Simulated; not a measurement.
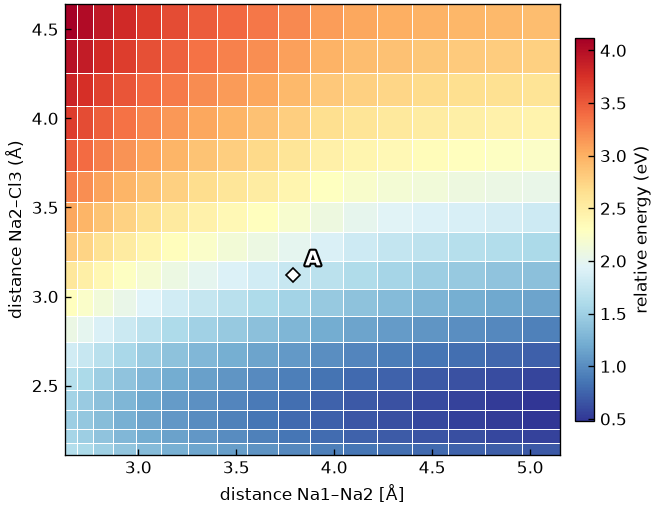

The system Na⁺ + NaCl. Coordinates scanned: (1) distance Na1–Na2; (2) distance Na2–Cl3. Nothing is relaxed (the angle Na1–Na2–Cl3 is fixed at 120 degrees). The grid has 17 × 17 points. Energies are in eV, from Na with charge +1 far from the relaxed NaCl (each part in its own basis). The D4 coefficients can switch as the alkali atoms part, which puts small steps into the map. Method: RKS PBE0-D4/def2-SVPD.

In the figure: one coloured cell a grid point, the point A.

Is A at rest? If not, where is it pushed?

Answer. A, at distance Na1–Na2 = 3.792 Å, distance Na2–Cl3 = 3.119 Å, is not a stationary point. The computed force is 0.48 eV for each Å towards larger values of distance Na1–Na2 and 1.5 eV for each Å towards smaller values of distance Na2–Cl3.

Timing: the run behind this (3 atoms in its input) needed 12 min (wall time) on one thread of Intel Xeon 6975P-C (Granite Rapids). The host was shared, and the program was a development build.
